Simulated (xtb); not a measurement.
**Property calculation of C3H5NO**

- system: C3H5NO
- method: GFN1-xTB (xtb 6.7.1 later snapshot)

The geometry comes from this level: GFN2-xTB.

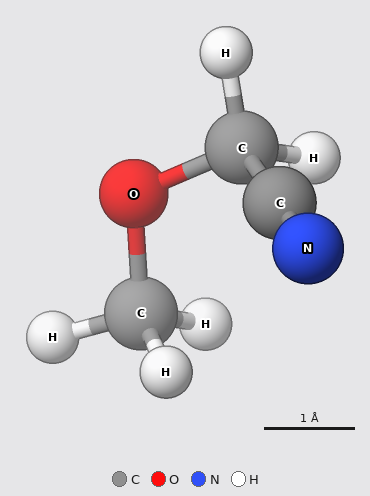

Figure 1. The structure as given in the input (ball-and-stick view, seen at a tilt).

Input (mol.xyz)
```
10

C     -0.69884    -1.09579     0.44008
O      0.64683    -0.70021     0.30992
C      0.81501     0.68210     0.10770
C      0.28688     1.14371    -1.16561
N     -0.14447     1.48463    -2.16717
H     -1.17099    -0.61173     1.30413
H     -0.68304    -2.17289     0.59078
H     -1.27776    -0.86139    -0.46009
H      0.33190     1.26544     0.91144
H      1.89449     0.86613     0.12882
```

Run on 1 thread of Arm Neoverse V2, 24 GiB of memory available, shared host.

Launch command:
```bash
xtb --etemp 300 -u 0 --fod --gfn 1 -- mol.xyz > mol.out
```

The program's output
```
* xtb version 6.7.1
   ID    Z sym.   atoms
    1    6 C      1, 3, 4
    2    8 O      2
    3    7 N      5
    4    1 H      6-10

           -------------------------------------------------
          |                Calculation Setup                |
           -------------------------------------------------

          program call               : xtb --etemp 300 -u 0 --fod --gfn 1 -- mol.xyz
          coordinate file            : mol.xyz
          omp threads                :                     1

           -------------------------------------------------
          |                 G F N 1 - x T B                 |
           -------------------------------------------------

      * Hamiltonian:
        H0-scaling (s, p, d)           1.850000    2.250000    2.000000
        zeta-weighting                 0.000000
      * Dispersion:
        s8                             2.400000
        a1                             0.630000
        a2                             5.000000
        s9                             0.000000
      * Repulsion:
        kExp                           1.500000
        rExp                           1.000000
      * Coulomb:
        alpha                          2.000000
        third order                    atomic
        anisotropic                    false
      * Halogen bond correction:
        rad-scale                      1.300000
        damping                        0.440000

          ...................................................
          :                      SETUP                      :
          :.................................................:
          :  # basis functions                  30          :
          :  # atomic orbitals                  30          :
          :  # shells                           20          :
          :  # electrons                        28          :
          :  # halogen bonds                     0          :
          :  max. iterations                   250          :
          :  Hamiltonian                  GFN1-xTB          :
          :  restarted?                      false          :
          :  GBSA solvation                  false          :
          :  PC potential                    false          :
          :  electronic temp.          300.0000000     K    :
          :  accuracy                    1.0000000          :
          :  -> integral cutoff          0.2500000E+02      :
          :  -> integral neglect         0.1000000E-07      :
          :  -> SCF convergence          0.1000000E-05 Eh   :
          :  -> wf. convergence          0.2000000E-04 e    :
          :  Broyden damping             0.4000000          :
          :  net charge                          0          :
          :  unpaired electrons                  0          :
          ...................................................

 iter      E             dE          RMSdq      gap      omega  full diag
   1    -17.0645285 -0.170645E+02  0.763E+00    6.77       0.0  T
   2    -17.0924672 -0.279387E-01  0.462E+00    6.43       1.0  T
   3    -17.0904439  0.202324E-02  0.978E-01    5.88       1.0  T
   4    -17.0936549 -0.321093E-02  0.366E-01    5.98       1.0  T
   5    -17.0944820 -0.827083E-03  0.335E-02    6.02       1.0  T
   6    -17.0944910 -0.908166E-05  0.116E-02    6.04       2.7  T
   7    -17.0944916 -0.569653E-06  0.219E-03    6.05      14.4  T
   8    -17.0944916 -0.156486E-07  0.103E-03    6.05      30.8  T
   9    -17.0944916 -0.528292E-08  0.826E-05    6.05     383.0  T
  10    -17.0944916 -0.155076E-10  0.430E-05    6.05     735.8  T

   *** convergence criteria satisfied after 10 iterations ***

         #    Occupation            Energy/Eh            Energy/eV
      -------------------------------------------------------------
         1        2.0000           -0.8058038             -21.9270
       ...           ...                  ...                  ...
         8        2.0000           -0.5578974             -15.1812
         9        2.0000           -0.5423291             -14.7575
        10        2.0000           -0.5159210             -14.0389
        11        2.0000           -0.5025995             -13.6764
        12        2.0000           -0.5012538             -13.6398
        13        2.0000           -0.4889693             -13.3055
        14        2.0000           -0.4611940             -12.5497 (HOMO)
        15                         -0.2388420              -6.4992 (LUMO)
        16                         -0.2296599              -6.2494
        17                         -0.1449388              -3.9440
        18                         -0.1411360              -3.8405
        19                         -0.0986485              -2.6844
       ...                                ...                  ...
        30                          1.3153226              35.7917
      -------------------------------------------------------------
                  HL-Gap            0.2223519 Eh            6.0505 eV
             Fermi-level           -0.3500180 Eh           -9.5245 eV

 SCC (total)                   0 d,  0 h,  0 min,  0.004 sec
 SCC setup                      ...        0 min,  0.000 sec (  1.355%)
 Dispersion                     ...        0 min,  0.000 sec (  0.631%)
 classical contributions        ...        0 min,  0.000 sec (  0.139%)
 integral evaluation            ...        0 min,  0.001 sec ( 21.870%)
 iterations                     ...        0 min,  0.001 sec ( 32.392%)
 molecular gradient             ...        0 min,  0.002 sec ( 41.202%)
 printout                       ...        0 min,  0.000 sec (  2.212%)

         :::::::::::::::::::::::::::::::::::::::::::::::::::::
         ::                     SUMMARY                     ::
         :::::::::::::::::::::::::::::::::::::::::::::::::::::
         :: total energy             -16.880513529879 Eh    ::
         :: gradient norm              0.018727449747 Eh/a0 ::
         :: HOMO-LUMO gap              6.050504504520 eV    ::
         ::.................................................::
         :: SCC energy               -17.094491635453 Eh    ::
         :: -> electrostatic           0.052848898699 Eh    ::
         :: repulsion energy           0.216795732244 Eh    ::
         :: dispersion energy         -0.002817626669 Eh    ::
         :: halogen bond corr.         0.000000000000 Eh    ::
         :: add. restraining           0.000000000000 Eh    ::
         :: total charge               0.000000000000 e     ::
         :::::::::::::::::::::::::::::::::::::::::::::::::::::

           -------------------------------------------------
          |                Property Printout                |
           -------------------------------------------------

    * Orbital Energies and Occupations

         #    Occupation            Energy/Eh            Energy/eV
      -------------------------------------------------------------
         1        2.0000           -0.8058038             -21.9270
         2        2.0000           -0.7587212             -20.6459
         3        2.0000           -0.7042772             -19.1644
         4        2.0000           -0.6645463             -18.0832
         5        2.0000           -0.6241400             -16.9837
         6        2.0000           -0.6135909             -16.6967
         7        2.0000           -0.6040561             -16.4372
         8        2.0000           -0.5578974             -15.1812
         9        2.0000           -0.5423291             -14.7575
        10        2.0000           -0.5159210             -14.0389
        11        2.0000           -0.5025995             -13.6764
        12        2.0000           -0.5012538             -13.6398
        13        2.0000           -0.4889693             -13.3055
        14        2.0000           -0.4611940             -12.5497 (HOMO)
        15                         -0.2388420              -6.4992 (LUMO)
        16                         -0.2296599              -6.2494
        17                         -0.1449388              -3.9440
        18                         -0.1411360              -3.8405
        19                         -0.0986485              -2.6844
        20                         -0.0774106              -2.1064
        21                         -0.0713987              -1.9429
        22                          0.0799857               2.1765
        23                          0.0975749               2.6551
        24                          0.1246061               3.3907
        25                          0.2387890               6.4978
       ...                                ...                  ...
        30                          1.3153226              35.7917
      -------------------------------------------------------------
                  HL-Gap            0.2223519 Eh            6.0505 eV
             Fermi-level           -0.3500180 Eh           -9.5245 eV

  Mulliken/CM5 charges         n(s)   n(p)   n(d)
     1      0.16909  0.04824   0.970  2.861  0.000
     2     -0.45021 -0.55337   1.684  4.767  0.000
     3      0.19701  0.12733   0.983  2.820  0.000
     4      0.19187  0.30632   1.080  2.728  0.000
     5     -0.28748 -0.41625   1.669  3.619  0.000
     6      0.01603  0.07483   0.984  0.000  0.000
     7      0.04190  0.10287   0.958  0.000  0.000
     8      0.02325  0.08387   0.977  0.000  0.000
     9      0.03806  0.10082   0.962  0.000  0.000
    10      0.06048  0.12534   0.940  0.000  0.000

NFOD :     0.0000

 Loewdin FODpop      n(s)   n(p)   n(d)
     1      0.0000   0.000  0.000  0.000
     2      0.0000   0.000  0.000  0.000
     3      0.0000   0.000  0.000  0.000
     4      0.0000   0.000  0.000  0.000
     5      0.0000   0.000  0.000  0.000
     6      0.0000   0.000  0.000  0.000
     7      0.0000   0.000  0.000  0.000
     8      0.0000   0.000  0.000  0.000
     9      0.0000   0.000  0.000  0.000
    10      0.0000   0.000  0.000  0.000

Wiberg/Mayer (AO) data.
largest (>0.10) Wiberg bond orders for each atom

 ---------------------------------------------------------------------------
     #   Z sym  total        # sym  WBO       # sym  WBO       # sym  WBO
 ---------------------------------------------------------------------------
     1   6      3.914 --     7      0.982     6      0.981     8      0.981
                             2      0.946
     2   8      2.023 --     3      0.956     1      0.946
     3   6      3.934 --     4      1.021     2      0.956    10      0.950
                             9      0.949
     4   6      3.955 --     5      2.888     3      1.021
     5   7      3.006 --     4      2.888
     6   1      1.008 --     1      0.981
     7   1      1.015 --     1      0.982
     8   1      1.011 --     1      0.981
     9   1      1.010 --     3      0.949
    10   1      1.015 --     3      0.950
 ---------------------------------------------------------------------------

Topologies differ in total number of bonds
Writing topology from bond orders to xtbtopo.mol

 dipole moment from electron density (au)
     X       Y       Z
  -0.1324   0.0626   1.2002  total (Debye):    3.073

 cube_pthr     :   0.050
 cube_step     :   0.400
 cube_boundoffset     :   3.000
 non-zero P (%):   0.000   nmat:       0
 Grid Boundaries (x y z) :
   6.5800672458321783        5.8055440963952449        5.4644485309012545
  -5.4146164529950145       -7.1061669989265095       -7.0953577654936799
 Total # of points       31680
 writing fod.cub
 N    (numint) :  0.000
cpu  time for cube

           -------------------------------------------------
          | TOTAL ENERGY              -16.880513529879 Eh   |
          | GRADIENT NORM               0.018727449747 Eh/α |
          | HOMO-LUMO GAP               6.050504504520 eV   |
           -------------------------------------------------

------------------------------------------------------------------------
------------------------------------------------------------------------
 total:
 *  cpu-time:     0 d,  0 h,  0 min,  0.021 sec
 * ratio c/w:     0.999 speedup
 SCF:
 *  cpu-time:     0 d,  0 h,  0 min,  0.004 sec
 * ratio c/w:     1.000 speedup
```

File fod
```
0.00000000
    0.00000000
    0.00000000
    0.00000000
    0.00000000
    0.00000000
    0.00000000
    0.00000000
    0.00000000
    0.00000000
```

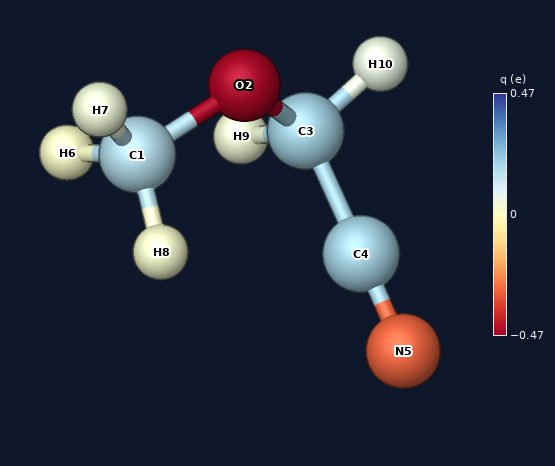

Figure 2. Mulliken charges, as the colour of each atom (ball-and-stick view, seen at a tilt; atoms are numbered from 1 in the order of the input). By element: C +0.17 to +0.20, O −0.45, N −0.29 and H +0.02 to +0.06 e.

Results in brief

- outcome: converged
- electrons treated: 28
- total energy: −16.880514 hartree
- dispersion energy: −0.002818 hartree
- basis functions: 30
- HOMO: −12.55 eV
- LUMO: −6.50 eV
- dipole moment: 3.07 D
- peak memory: 0.076 GiB
